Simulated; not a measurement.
# Run report: C₂H₄BCl, geometry relaxation

- system: C₂H₄BCl
- method: RHF/def2-SVP

It belongs to a series of runs on one base structure; here: end point B relaxed. Figures and captions count atoms from 1; the log counts them from 0 in places.

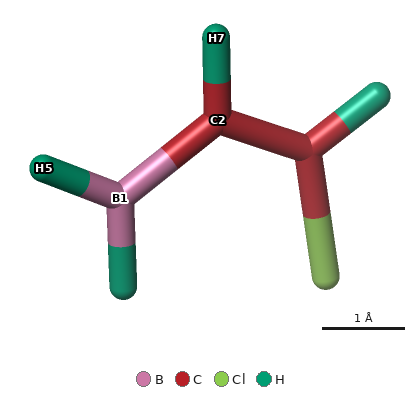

*The starting structure (stick view, seen at a tilt; atoms are numbered from 1 in the order of the input).*

Bond lengths as drawn: B–C 1.54 Å, B–H 1.17 Å, C–C 1.33 Å, C–Cl 1.71 Å and C–H 1.08 Å.

**Input**
```yaml
crystal:
  periodic: [false, false, false]
  atoms:
    - { symbol: B, position_ang: [0.01461, 1.378, -0.08401] }
    - { symbol: C, position_ang: [0.25419, -0.10583, -0.40882] }
    - { symbol: C, position_ang: [-0.20158, -1.08752, 0.37221] }
    - { symbol: Cl, position_ang: [-1.0983, -0.83224, 1.81044] }
    - { symbol: H, position_ang: [0.43761, 2.20357, -0.79325] }
    - { symbol: H, position_ang: [-0.59009, 1.67055, 0.87192] }
    - { symbol: H, position_ang: [0.81089, -0.39714, -1.2916] }
    - { symbol: H, position_ang: [-0.03977, -2.13372, 0.15682] }
basis:
  gaussian: { orbitals: def2-SVP }
hamiltonian:
  xc: hf
relax:
  f_tol: 0.015
  max_steps: 40
```

Machine: 1 thread of Intel Xeon @ 2.50GHz (Skylake/Cascade Lake), 189 GiB of memory available, shared host.

Launched with:
```bash
dft run input.yaml --threads 1 --pin off --max-ram 2048MiB --backend cpu --events-out ev --progress --plain --runs-dir out
```

**Log**
```
The last accepted step is kept in [file] (removed where the run ends without a failure and the disk answers)
Engine: dft, x86_64-unknown-linux-gnu
Functional definition: HF
  exchange = exact_x
  correlation = 0
889 factors; integrals over basis functions are off by at most 4.3e-4 eV
mean field evaluation 1: about -15290.0426 eV, gradient 2.5e1 eV
mean field evaluation 2: about -15290.1713 eV, gradient 2.5e1 eV
mean field evaluation 4: about -15292.2302 eV, gradient 3.1e0 eV
mean field evaluation 8: about -15292.2821 eV, gradient 1.3e-1 eV
mean field -15292.28224820 eV, -561.9810071400 hartree, gradient 1.9e-5 eV, S^2 0.000000; 0 other end points of the search recorded, 0 dependent functions left out
the calculation of the forces begins
reference -15292.28224820 eV, -561.9810071400 hartree; 19, 19 occupied and 61, 61 virtual orbitals, 889 factors
relax step   1: F+E_penalty+E_count = -15292.28224820 eV  Δ(F+E_penalty+E_count) = +0.000e0 eV  max|allowed force component| = 6.666e-1 eV/Å  Δτ_max = 0.0000 Å  (34 SCF iters, accepted)
these checks for a lower state are left out or cut short: starts, cluster_reference, orbital_swaps, neighbouring_geometries, increment
889 factors; integrals over basis functions are off by at most 4.4e-4 eV
mean field evaluation 16: about -15292.3610 eV, gradient 8.8e-4 eV
mean field -15292.36101136 eV, -561.9839016328 hartree, gradient 4.1e-5 eV, S^2 0.000000; 0 other end points of the search recorded, 0 dependent functions left out
the calculation of the forces begins
reference -15292.36101136 eV, -561.9839016328 hartree; 19, 19 occupied and 61, 61 virtual orbitals, 889 factors
relax step   2: F+E_penalty+E_count = -15292.36101136 eV  Δ(F+E_penalty+E_count) = -7.876e-2 eV  max|allowed force component| = 3.124e-1 eV/Å  Δτ_max = 0.1445 Å  (32 SCF iters, accepted)
these checks for a lower state are left out or cut short: starts, cluster_reference, orbital_swaps, neighbouring_geometries, increment
889 factors; integrals over basis functions are off by at most 4.4e-4 eV
mean field -15292.36477674 eV, -561.9840400081 hartree, gradient 3.2e-5 eV, S^2 0.000000; 0 other end points of the search recorded, 0 dependent functions left out
the calculation of the forces begins
reference -15292.36477674 eV, -561.9840400081 hartree; 19, 19 occupied and 61, 61 virtual orbitals, 889 factors
relax step   3: F+E_penalty+E_count = -15292.36477674 eV  Δ(F+E_penalty+E_count) = -3.765e-3 eV  max|allowed force component| = 1.063e-1 eV/Å  Δτ_max = 0.0190 Å  (28 SCF iters, accepted)
these checks for a lower state are left out or cut short: starts, cluster_reference, orbital_swaps, neighbouring_geometries, increment
889 factors; integrals over basis functions are off by at most 4.3e-4 eV
mean field -15292.36431653 eV, -561.9840230956 hartree, gradient 2.5e-5 eV, S^2 0.000000; 0 other end points of the search recorded, 0 dependent functions left out
the calculation of the forces begins
reference -15292.36431653 eV, -561.9840230956 hartree; 19, 19 occupied and 61, 61 virtual orbitals, 889 factors
relax step   4: F+E_penalty+E_count = -15292.36431653 eV  Δ(F+E_penalty+E_count) = +4.602e-4 eV  max|allowed force component| = 1.040e-1 eV/Å  Δτ_max = 0.0120 Å  (27 SCF iters, rejected (line search))
these checks for a lower state are left out or cut short: starts, cluster_reference, orbital_swaps, neighbouring_geometries, increment
889 factors; integrals over basis functions are off by at most 4.3e-4 eV
mean field evaluation 32: about -15292.2390 eV, gradient 6.1e-1 eV
mean field -15292.36521127 eV, -561.9840559767 hartree, gradient 1.3e-5 eV, S^2 0.000000; 0 other end points of the search recorded, 0 dependent functions left out
the calculation of the forces begins
reference -15292.36521127 eV, -561.9840559767 hartree; 19, 19 occupied and 61, 61 virtual orbitals, 889 factors
relax step   5: F+E_penalty+E_count = -15292.36521127 eV  Δ(F+E_penalty+E_count) = -4.345e-4 eV  max|allowed force component| = 7.950e-3 eV/Å  Δτ_max = 0.0044 Å  (28 SCF iters, accepted)
```

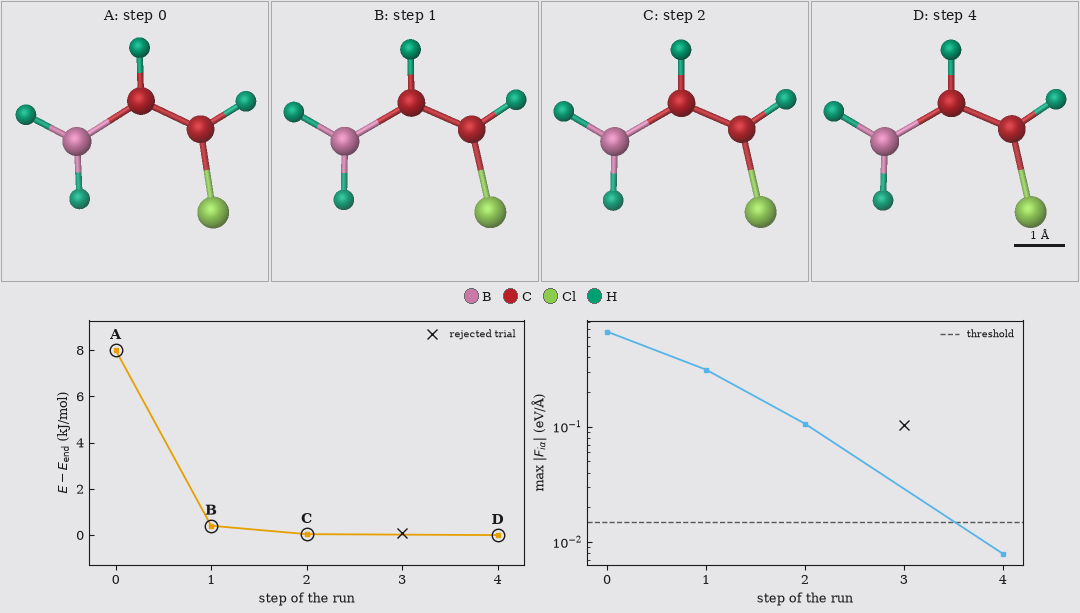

*Frames of the relaxation (ball-and-stick view, seen at a tilt) above the curves, on which the letters mark them (the first geometry is step 0 here and step 1 in the log).*

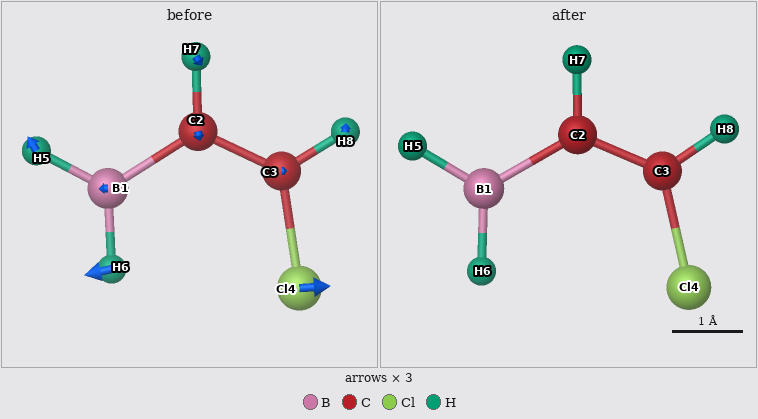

*Before (left) and after (right) the relaxation, at one scale (ball-and-stick view, seen at a tilt). The blue arrows give the displacements, magnified 3 times.*

The atom that moves furthest after the best rigid fit is Cl4 (0.15 Å). By element the largest moves are Cl 0.15 Å, H 0.14 Å, C 0.05 Å, B 0.04 Å. Distances before and after: B1–H5 1.168 → 1.200 Å, B1–C2 1.538 → 1.560 Å, C3–Cl4 1.714 → 1.729 Å, C2–C3 1.335 → 1.331 Å. Among the angles that change: B1–C2–C3 122.2° → 126.9°, C3–C2–H7 117.0° → 113.7°. Over 4 geometry steps the energy falls by 8.00 kJ/mol. Largest force component: 0.67 eV/Å at the start, 0.008 eV/Å at the end. The line search rejected the trial step at point 3 (counted from 0) and went back. (Atoms are counted from 1 in the order of the input.)

```
889 factors; integrals over basis functions are off by at most 4.3e-4 eV
mean field -15292.36521127 eV, -561.9840559767 hartree, gradient 1.3e-5 eV, S^2 0.000000; 1 other end points of the search recorded, 0 dependent functions left out
the calculation of the forces begins
reference -15292.36521127 eV, -561.9840559767 hartree; 19, 19 occupied and 61, 61 virtual orbitals, 889 factors
Total energy: -15292.36521127 eV, -561.9840559767 hartree
Atom 0 at     0.019998     1.421345    -0.093941 Å, force    -0.001208     0.003537    -0.000873 eV/Å
Atom 1 at     0.230334    -0.100565    -0.367229 Å, force    -0.000396    -0.003259     0.001455 eV/Å
Atom 2 at    -0.204550    -1.113603     0.377805 Å, force    -0.001637    -0.003538     0.004732 eV/Å
Atom 3 at    -1.115187    -0.979814     1.841113 Å, force     0.004307    -0.001297    -0.007950 eV/Å
Atom 4 at     0.476195     2.222468    -0.861781 Å, force     0.000145    -0.000479     0.000428 eV/Å
Atom 5 at    -0.585258     1.806516     0.862137 Å, force     0.000659     0.000945     0.000272 eV/Å
Atom 6 at     0.784767    -0.412059    -1.247475 Å, force    -0.000018     0.000989    -0.000517 eV/Å
Atom 7 at    -0.018739    -2.148618     0.123081 Å, force    -0.001852     0.003102     0.002453 eV/Å
Dipole moment:     0.133443    -0.222536    -0.205457 e Å
```

**Trajectory as extended XYZ (Å, eV, eV/Å), 5 frames, from step=1 to step=5**
```
8
Properties=species:S:1:pos:R:3:forces:R:3 step=1 energy=-15292.28225
B     0.0146    1.3780   -0.0840    0.0694  -0.1113  -0.1138
C     0.2542   -0.1058   -0.4088   -0.1128  -0.4452   0.2242
C    -0.2016   -1.0875    0.3722    0.3412   0.1571  -0.5701
Cl   -1.0983   -0.8322    1.8104   -0.2496  -0.3371   0.4167
H     0.4376    2.2036   -0.7933    0.3072   0.6666  -0.5185
H    -0.5901    1.6705    0.8719   -0.3180   0.3564   0.4943
H     0.8109   -0.3971   -1.2916   -0.0059  -0.1848   0.0069
H    -0.0398   -2.1337    0.1568   -0.0314  -0.1017   0.0604
8
Properties=species:S:1:pos:R:3:forces:R:3 step=2 energy=-15292.36101
B     0.0226    1.4164   -0.0980   -0.0114  -0.0713   0.0320
C     0.2357   -0.1015   -0.3744   -0.1699  -0.1416   0.2359
C    -0.2074   -1.1095    0.3822    0.2078   0.0944  -0.3124
Cl   -1.1158   -0.9721    1.8424   -0.0204   0.0419   0.0327
H     0.4713    2.2273   -0.8491    0.0814   0.0873  -0.1381
H    -0.5829    1.7875    0.8552   -0.0922   0.0659   0.1446
H     0.7875   -0.4054   -1.2576    0.0120  -0.1050   0.0091
H    -0.0234   -2.1470    0.1329   -0.0074   0.0285  -0.0037
8
Properties=species:S:1:pos:R:3:forces:R:3 step=3 energy=-15292.36478
B     0.0200    1.4202   -0.0941   -0.0160   0.0244  -0.0114
C     0.2293   -0.1015   -0.3708    0.0119   0.0197   0.0996
C    -0.2039   -1.1120    0.3798    0.0062  -0.0350  -0.1063
Cl   -1.1128   -0.9788    1.8422   -0.0108   0.0149   0.0190
H     0.4760    2.2236   -0.8610   -0.0033  -0.0128   0.0155
H    -0.5874    1.8044    0.8627    0.0210  -0.0120  -0.0247
H     0.7891   -0.4125   -1.2475   -0.0251  -0.0124  -0.0136
H    -0.0228   -2.1476    0.1225    0.0160   0.0131   0.0218
8
Properties=species:S:1:pos:R:3:forces:R:3 step=4 energy=-15292.36432 accepted=F
B     0.0188    1.4216   -0.0940    0.0349   0.0239   0.0115
C     0.2317   -0.1010   -0.3660   -0.0823   0.0388  -0.0644
C    -0.2092   -1.1135    0.3751    0.1040  -0.0431   0.0673
Cl   -1.1159   -0.9808    1.8399   -0.0205   0.0011   0.0026
H     0.4804    2.2226   -0.8611   -0.0273  -0.0228   0.0229
H    -0.5862    1.8084    0.8636    0.0134  -0.0155  -0.0400
H     0.7794   -0.4139   -1.2501    0.0300   0.0132   0.0207
H    -0.0115   -2.1479    0.1263   -0.0523   0.0045  -0.0206
8
Properties=species:S:1:pos:R:3:forces:R:3 step=5 energy=-15292.36521
B     0.0200    1.4213   -0.0939   -0.0012   0.0035  -0.0009
C     0.2303   -0.1006   -0.3672   -0.0004  -0.0033   0.0015
C    -0.2046   -1.1136    0.3778   -0.0016  -0.0035   0.0047
Cl   -1.1152   -0.9798    1.8411    0.0043  -0.0013  -0.0080
H     0.4762    2.2225   -0.8618    0.0001  -0.0005   0.0004
H    -0.5853    1.8065    0.8621    0.0007   0.0009   0.0003
H     0.7848   -0.4121   -1.2475    0.0000   0.0010  -0.0005
H    -0.0187   -2.1486    0.1231   -0.0019   0.0031   0.0025
```

**Summary**

```tsv
quantity	value
outcome	converged
total energy	−15292.3652 eV
mean-field energy	−15292.3652 eV
largest force (length of the vector) at the end	0.009 eV/Å
wall time	20 s
peak memory	0.15 GiB
```
